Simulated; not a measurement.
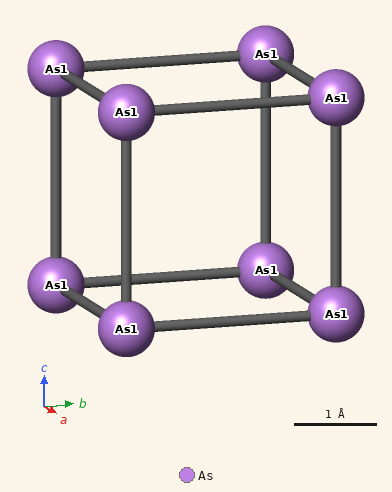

**Figure 1.** The structure (ball-and-stick view of the cell of the calculation, seen slightly off an axis; atoms are numbered from 1 in the order of the input). Near neighbours in the crystal (not all of them lie inside the picture): As has 6 As at 2.71 Å.

Single-point calculation of As

System: As (Pm-3m, 1 atom in the cell).
Method: DFT, PBE, all-electron LAPW, no spin polarisation.

Figures and captions count atoms from 1; the log counts them from 0 in places.

Output
```
LAPW: plane waves up to 8.195 Å⁻¹, error target 5.0e-4 eV per atom; small_component_spin mean_spin; As in spheres of 1.355 Å, 23 of its electrons in bands, Dirac shells [] (how accurate: hamiltonian.pseudopotentials.lapw.basis_error, Limitations)
Engine: dft, aarch64-unknown-linux-gnu
Pseudopotentials: kind: all_electron
Pseudopotential: As, LAPW, valence charge 23, lapw/all_electron/scalar/gaussian/As, Koelling and Harmon's equation, gaussian nucleus
Functional definition: PBE
  parameter kappa = 0.804
  parameter beta = 0.06672455060314922
  exchange = pbe_x(kappa = kappa, mu = beta*pi^2/3)
  correlation = pbe_c(beta = beta)
Crystal: 1 atoms, lattice volume = 19.924 Å³
Basis set: ecut = 255.84494133836384 eV, 179 PW (Γ), exchange–correlation at level 2
Bands: 16, of which v1, the nominal top of the filled ones, is band 12 counted from 1 (11 counted from 0)
Symmetry: 1 space group operations
k-points: 1099 of 2197 (time reversal used)
Non-local potential: As, projectors of the file, none
Initial density: superposition of atomic densities (chi_scale 0.1, normalization cell)
Initial wavefunctions: plane waves of lowest kinetic energy (no species holds an atomic orbital)
Functional: x = pbe(κ = 0.804, μ = 0.2195149727645171), c = pbe(β = 0.06672455060314922)
iter 1 solved again at ethr=1.02e-4 eV; its pass at ethr=1.00e-1 eV (dr2=2.35e-2 eV) is discarded
SCF iter   1: F=—  HF=-61523.818609 eV  |F-HF|=—  |Δ(HF+E_count)|=         —  Δρ=1.28e-2  dr2=2.36e-2  ethr=1.02e-4  ⟨swp⟩=3.0  Hψ=116756  notcnv=0
preconditioner: auto → none  [insulator: Δε(μ)=0.116 eV  Ē_g=15.002 eV  σ=0.030 eV  W_gap=0.71  n_scr=6 (ndim 8)  ℏωp=18.6 eV  f_vac=0.008  D(μ)=0.30/eV (n_scr^D=0)  ε∞_Penn≈2.5]
SCF iter   2: F=—  HF=-61523.823123 eV  |F-HF|=—  |Δ(HF+E_count)|=   4.51e-3  Δρ=4.20e-3  dr2=2.83e-3  ethr=1.02e-4  ⟨swp⟩=2.0  Hψ=52796  notcnv=0  defer=6  κ⁻¹=1.0e0(r=1)
iter 3 solved again at ethr=3.74e-7 eV; its pass at ethr=1.23e-5 eV (dr2=8.61e-5 eV) is discarded
SCF iter   3: F=—  HF=-61523.823819 eV  |F-HF|=—  |Δ(HF+E_count)|=   6.96e-4  Δρ=8.10e-4  dr2=8.62e-5  ethr=3.74e-7  ⟨swp⟩=2.0  Hψ=83890  notcnv=0  κ⁻¹=1.6e-1(r=2)
SCF iter   4: F=—  HF=-61523.823418 eV  |F-HF|=—  |Δ(HF+E_count)|=   4.02e-4  Δρ=4.79e-5  dr2=4.38e-7  ethr=3.74e-7  ⟨swp⟩=2.2  Hψ=49119  notcnv=0  κ⁻¹=7.1e-4(r=3)
SCF iter   5: F=-61523.823418 eV  HF=-61523.823418 eV  |F-HF|=5.84e-8  |Δ(HF+E_count)|=   7.94e-7  Δρ=1.17e-5  dr2=1.50e-8  ethr=1.91e-9  ⟨swp⟩=3.0  Hψ=51565  notcnv=0
SCF 1 converged in 5 iterations: F = -61523.823418 eV  dr2 = 1.50e-8
SCF converged after 5 iterations
Stability not checked: this state was not tested for a lower state beside it, because the mixer in use, unlike msr1, does not test its closes by its own steps (another_mixer; see scf.mixing.algorithm and scf.lower_state_search)
Free energy (F): -61523.823418 eV
Harris-Foulkes:  -61523.823418 eV  (|F-HF|=5.84e-8)
Internal energy: -61523.822521 eV  (E = F + TS)
E sigma→0 (E₀):  -61523.822970 eV
Entropy (-TS):   -0.000897 eV (-0.897 meV/atom)
Fermi energy:    12.360967 eV
--- Per-component energies (eV) ---
  E_band       = -1252.927121
  E_kinetic    = 62897.018724
  E_xc         = -2281.945645
  E_electrostatic = -122138.895601  (all electrons and nuclei)
  E_smearing   = -0.000897  (= −TS)
  E_closure    = 0.000000  (closes the sum)
  E_atoms      = -61519.258913  (free atoms, spherical and without spin; not in F)
  Σ components = -61523.823418   (vs F -61523.823418, Δ=0.00e0)
  Basis errors (estimates in eV, not in F): energy 1.8e-4 per atom: plane waves 1.7e-4 (9.2e-5 summed), levels above the bands 8.2e-147, relativity 2.5e-9, radial functions 6.5e-6, core shells 6.4e-14; eigenvalues (radial functions only) 2.0e-5; not estimated: angular momenta, meshes, grids; target (lapw.basis_error) 5.0e-4; muffin-tin radii As 1.355 Å
--- Forces (eV/Å), atoms counted from 1 ---
  atom   1  As     0.00000000     0.00000000     0.00000000
  max |Σ_I F_I| component: 8.73e-14 eV/Å
--- Stress (GPa, compression-positive) ---
        1.762062       0.000002       0.000000
        0.000002       1.762065      -0.000002
        0.000000      -0.000002       1.762061
  P = ⅓ Tr σ = 1.7621 GPa (17.621 kbar)
--- Band table (eV; the first three rows and the last of 1099) ---
  k-point 0: bands = ["-173.2882", "-116.6600", "-116.6600", "-116.6600", "-23.7631", "-23.7631", "-23.6630", "-23.6630", "-23.6630", "-2.6439", "16.3866", "16.3866", "16.3866", "20.8507", "20.8507", "22.7464"]
  k-point 1: bands = ["-173.2882", "-116.6600", "-116.6600", "-116.6600", "-23.7629", "-23.7580", "-23.6645", "-23.6645", "-23.6629", "-2.5357", "15.0335", "16.4819", "16.4819", "20.9499", "21.7714", "23.4819"]
  k-point 2: bands = ["-173.2882", "-116.6603", "-116.6599", "-116.6599", "-23.7622", "-23.7438", "-23.6686", "-23.6686", "-23.6626", "-2.2144", "12.7150", "16.7598", "16.7598", "21.2439", "22.4662", "25.9795"]
  k-point 1098: bands = ["-173.2881", "-116.6614", "-116.6600", "-116.6600", "-23.7514", "-23.6902", "-23.6900", "-23.6720", "-23.6639", "0.5872", "5.7593", "17.3117", "17.7899", "24.0082", "25.1231", "25.3802"]
```

This output came from the following input.

The input
```yaml
crystal:
  lattice:
    - [2.7109835499, 0.0, 0.0]
    - [0.0, 2.7109835499, 0.0]
    - [0.0, 0.0, 2.7109835499]
  atoms:
    - { symbol: As, position: [0.0, 0.0, 0.0] }
  symmetry: { detect: false }
kpoints:
  mp_grid: { grid: [13, 13, 13] }
scf:
  occupations: { method: fermi_dirac, width: 0.03 }
  mixing: { algorithm: anderson, beta: 0.7 }
hamiltonian:
  xc: pbe
  pseudopotentials: { kind: all_electron, lapw: { basis_error: 0.0005 } }
output:
  forces: true
  stress: true
  eigenvalues: true
```

Launch command:
```bash
dft run input.yaml --threads 1 --pin off --max-ram 2048MiB --backend cpu --events-out ev --progress --plain --runs-dir out
```

Key numbers

```csv
quantity,value
outcome,converged
space group (tolerance 0.01 Å),Pm-3m (221)
electrons in bands (core shells apart),23
free energy,−61523.8234 eV
Fermi energy,12.361 eV
pressure,1.76 GPa
largest force (length of the vector),under 0.001 eV/Å
hardware,"1 thread of Arm Neoverse V1, 24 GiB of memory available, shared host"
wall time,2 min
peak memory,0.88 GiB
```

Remarks

Settings chosen away from the usual ones: scf.mixing.algorithm = "anderson", scf.mixing.beta = 0.7, crystal.symmetry = {"detect": false}.
